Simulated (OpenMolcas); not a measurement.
**doublet NH2, step by step**

Wanted: a series of 9 runs (ROHF/6-31G, CASSCF(7,6)/6-31G, CASPT2(7,6)/6-31G, CASPT2[IPEA 0](7,6)/6-31G, SC-NEVPT2(7,6)/6-31G, PC-NEVPT2(7,6)/6-31G, MC-PDFT[tPBE](7,6)/6-31G, MRCI(7,6)/6-31G, and more) of doublet NH2. 

The calculation is run with OpenMolcas 26.06.

1 further run of the same task is left out (set aside as unsound or not needed).

**1. The system as given**

NH2: 3 atoms, total charge 0, spin state doublet. SMILES of the parent species: `[NH2-]`. The shape is that of a PBE0-D4/def2-TZVPD optimisation. That shape belongs to the parent species and isn't relaxed for this state.

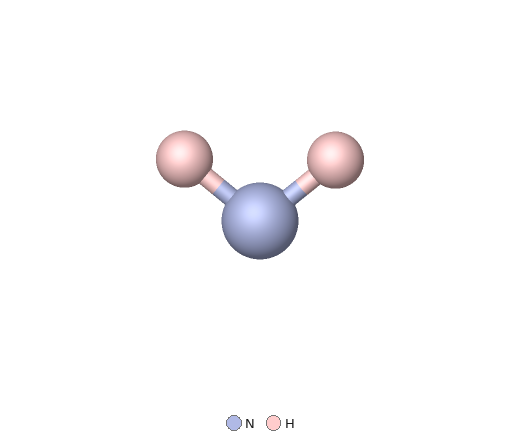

The structure, seen from a chosen angle (nitrogen light blue, hydrogen pink).

**2. The energy at ROHF/6-31G (run 1)**

Input file step1.inp:

```
* H2N Hartree-Fock
>>> EXPORT MOLCAS_PRINT=2
&GATEWAY
BasLib = $CurrDir
Coord
3
angstrom
N        0.342200      -0.203000       0.168700
H        0.125500       0.801200       0.156000
H       -0.467700      -0.598200      -0.324700
Basis = 6-31G
Group = NoSym
&SEWARD
&SCF
UHF
Spin = 2
PrOrbitals = 1 1
&RASSCF
FileOrb = $Project.UnaOrb
Spin = 2
Nactel = 1 0 0
Inactive = 4
Ras2 = 1
OutOrbitals = Canonical
OrbListing = Nothing
```

The basis set 6-31G is read from a file made from the Basis Set Exchange's data (not shown).

Launch:

```
$ export MOLCAS_MEM=1860
$ pymolcas step1.inp > step1.log
```

The log of the run:

```text
--- Start Module: gateway ---
[...]
--- Stop Module: gateway /rc=_RC_ALL_IS_WELL_ ---
[...]
      Basis functions           13
[...]
--- Start Module: scf ---
[...]
       Convergence after  10 Iterations
[...]
::    Total SCF energy                                -55.5317215888
[...]
      Total spin, S                                     0.5034850552
[...]
--- Stop Module: scf /rc=_RC_ALL_IS_WELL_ ---
[...]
--- Start Module: rasscf ---
[...]
      Number of active orbitals                  1
[...]
      Spin quantum number                      0.5
[...]
      Active orbitals                            1
[...]
      Number of CSFs                             1
[...]
      Number of root(s) required                 1
[...]
      Convergence after  7 iterations
[...]
      printout of CI-coefficients larger than  0.05 for root  1
      energy=     -55.529623
      conf/sym  1     Coeff  Weight
             1  u   1.00000 1.00000
      Natural orbitals and occupation numbers for root  1
      sym 1:   1.000000
      ************************************************************************************************************************
      *                                                    Final results                                                     *
[...]
::    RASSCF root number  1 Total energy:    -55.52962341
[...]
      Total electronic charge=    9.000000
      Total            charge=   -0.000000
[...]
      Dipole Moment (debye):
      Origin of the operator (angstrom)=    0.2776   -0.1647    0.1369
                   X= -1.9595E+00               Y=  1.1624E+00               Z= -9.6598E-01           Total=  2.4746E+00
      Quadrupole Moment (debye*angstrom):
[...]
--- Stop Module: rasscf /rc=_RC_ALL_IS_WELL_ ---
[...]
```

It took 6.6 s on 1 thread of AMD EPYC 7R43 (Zen 3), shared host; peak memory 0.36 GiB.

**3. The energy at CASSCF(7,6)/6-31G (run 2)**

Input file step2.inp:

```
&GATEWAY
  BASLIB=$CurrDir
  COORD
  3
  angstrom
  N        0.342200      -0.203000       0.168700
  H        0.125500       0.801200       0.156000
  H       -0.467700      -0.598200      -0.324700
  BASIS=6-31G
  GROUP=NoSym

&SEWARD

&RASSCF
  FILEORB=$CurrDir/step1.RasOrb
  SPIN=2
  NACTEL=7 0 0
  INACTIVE=1
  RAS2=6
  ORBLISTING=Nothing
```

The basis set 6-31G is read from a file made from the Basis Set Exchange's data (not shown).

Launch:

```
$ export MOLCAS_MEM=1860
$ pymolcas step2.inp > step2.log
```

The log of the run:

```text
--- Start Module: gateway ---
[...]
--- Stop Module: gateway /rc=_RC_ALL_IS_WELL_ ---
--- Start Module: seward ---
[...]
      Basis functions           13
--- Stop Module: seward /rc=_RC_ALL_IS_WELL_ ---
[...]
--- Start Module: rasscf ---
[...]
      Number of active orbitals                  6
[...]
      Spin quantum number                      0.5
[...]
      Active orbitals                            6
[...]
      Number of CSFs                           210
[...]
      Number of root(s) required                 1
[...]
      Convergence after 11 iterations
[...]
      printout of CI-coefficients larger than  0.05 for root  1
      energy=     -55.580770
      conf/sym  111111     Coeff  Weight
             1  222u00   0.98598 0.97217
            61  202u02   0.07993 0.00639
            68  ud2uud   0.08181 0.00669
            72  022u20   0.06973 0.00486
      Natural orbitals and occupation numbers for root  1
      sym 1:   1.977309   1.972583   1.997430   1.000000   0.025147   0.027531
      ************************************************************************************************************************
      *                                                    Final results                                                     *
[...]
::    RASSCF root number  1 Total energy:    -55.58076966
[...]
      Total electronic charge=    9.000000
      Total            charge=   -0.000000
[...]
      Dipole Moment (debye):
      Origin of the operator (angstrom)=    0.2776   -0.1647    0.1369
                   X= -1.8523E+00               Y=  1.0988E+00               Z= -9.1315E-01           Total=  2.3393E+00
      Quadrupole Moment (debye*angstrom):
[...]
--- Stop Module: rasscf /rc=_RC_ALL_IS_WELL_ ---
[...]
```

Run time: 6.3 s. Hardware: 1 thread of AMD EPYC 7R43 (Zen 3), shared host; peak memory 0.36 GiB.

Runs 3 to 8 aren't shown in full; the table further down has their settings and results.

**4. The energy at MRACPF(7,6)/6-31G (run 9)**

Input file step9.input:

```
* H2N MR-ACPF

&gateway
 baslib = $CurrDir
 coord
 3
 angstrom
 N        0.342200      -0.203000       0.168700
 H        0.125500       0.801200       0.156000
 H       -0.467700      -0.598200      -0.324700
 basis = 6-31G
 group = NoSym

&seward

&rasscf
 fileorb = $CurrDir/step2.RasOrb
 spin = 2
 nactel = 7 0 0
 inactive = 1
 ras2 = 6
 orblisting = Nothing

&motra
 lumorb
 frozen = 1

&guga
 electrons = 7
 spin = 2
 inactive = 0
 active = 6
 ciall = 1

&mrci
 acpf
```

The basis set 6-31G is read from a file made from the Basis Set Exchange's data (not shown).

Launch:

```
$ export MOLCAS_MEM=1860
$ pymolcas step9.input > step9.log
```

The log of the run:

```text
--- Start Module: gateway ---
[...]
--- Stop Module: gateway /rc=_RC_ALL_IS_WELL_ ---
[...]
      Basis functions           13
[...]
      Number of active orbitals                  6
[...]
      Spin quantum number                      0.5
[...]
      Active orbitals                            6
[...]
      Number of CSFs                           210
[...]
      Number of root(s) required                 1
[...]
      Convergence after  5 iterations
[...]
      printout of CI-coefficients larger than  0.05 for root  1
      energy=     -55.580770
      conf/sym  111111     Coeff  Weight
             1  222u00  -0.98599 0.97217
            61  202u02  -0.07992 0.00639
            68  ud2uud  -0.08180 0.00669
            72  022u20  -0.06972 0.00486
      Natural orbitals and occupation numbers for root  1
      sym 1:   1.977314   1.972587   1.997431   1.000000   0.025143   0.027525
      ************************************************************************************************************************
      *                                                    Final results                                                     *
[...]
::    RASSCF root number  1 Total energy:    -55.58076966
[...]
      Dipole Moment (debye):
      Origin of the operator (angstrom)=    0.2776   -0.1647    0.1369
                   X= -1.8524E+00               Y=  1.0989E+00               Z= -9.1322E-01           Total=  2.3395E+00
      Quadrupole Moment (debye*angstrom):
[...]
      *** WARNING: Default frozen orbitals is overwritten by user input.
      *** Default values:   1
[...]
--- Start Module: guga ---
[...]
--- Stop Module: guga /rc=_RC_ALL_IS_WELL_ ---
--- Start Module: mrci ---
[...]
       USE THE DEFAULT ACPF G-VALUE GFAC=  0.28571428571428570
[...]
    MR ACPF CALCULATION.
[...]
            REFERENCE CI ENERGY:   -55.58076966
[...]
        ACPF CORRELATION ENERGY:    -0.05297577
                    ACPF ENERGY:   -55.63374543
[...]
      Total electronic charge=    9.000000
      Total            charge=   -0.000000
[...]
  ACPF State   1     Total energy:    -55.63374543
[...]
--- Stop Module: mrci /rc=_RC_ALL_IS_WELL_ ---
[...]
```

It took 6 s on 1 thread of AMD EPYC 7R43 (Zen 3), shared host; peak memory 0.36 GiB.

**5. Overview of the runs**

| run | level | active rule | inactive | energy (Eh) | dipole moment (D) of the reference | wall time |
| --- | --- | --- | --- | --- | --- | --- |
| 1 | ROHF/6-31G | – | – | -55.529623 | 2.47 | 6.6 s |
| 2 | CASSCF(7,6)/6-31G | full valence | 1 | -55.580770 | 2.34 | 6.3 s |
| 3 | CASPT2(7,6)/6-31G | full valence | 1 | -55.626415 | 2.34 | 5.4 s |
| 4 | CASPT2[IPEA 0](7,6)/6-31G | full valence | 1 | -55.627412 | 2.34 | 5.1 s |
| 5 | SC-NEVPT2(7,6)/6-31G | full valence | 1 | -55.623487 | 2.34 | 5.1 s |
| 6 | PC-NEVPT2(7,6)/6-31G | full valence | 1 | -55.624663 | 2.34 | 5.4 s |
| 7 | MC-PDFT[tPBE](7,6)/6-31G | full valence | 1 | -55.767597 | 2.34 | 5.7 s |
| 8 | MRCI(7,6)/6-31G | full valence | 1 | -55.632960 | 2.34 | 6.3 s |
| 9 | MRACPF(7,6)/6-31G | full valence | 1 | -55.633745 | 2.34 | 6 s |

**6. Summary of results**

| quantity | value |
| --- | --- |
| run 9, MRACPF(7,6)/6-31G: total energy | -55.63375 Eh |
| run 9, MRACPF(7,6)/6-31G: dipole moment (CASSCF density) | 2.34 D |

In words: Below the ROHF energy at the same shape and in the same basis (6-31G): CASSCF(7,6) -51.1 mEh; CASPT2(7,6) -96.8 mEh; CASPT2[IPEA 0](7,6) -97.8 mEh; SC-NEVPT2(7,6) -93.9 mEh; PC-NEVPT2(7,6) -95.0 mEh; MRCI(7,6) -103.3 mEh. Active-space methods hold only the correlation inside their space unless a perturbation or CI step follows. All runs together took 52 s, the longest 6.6 s.
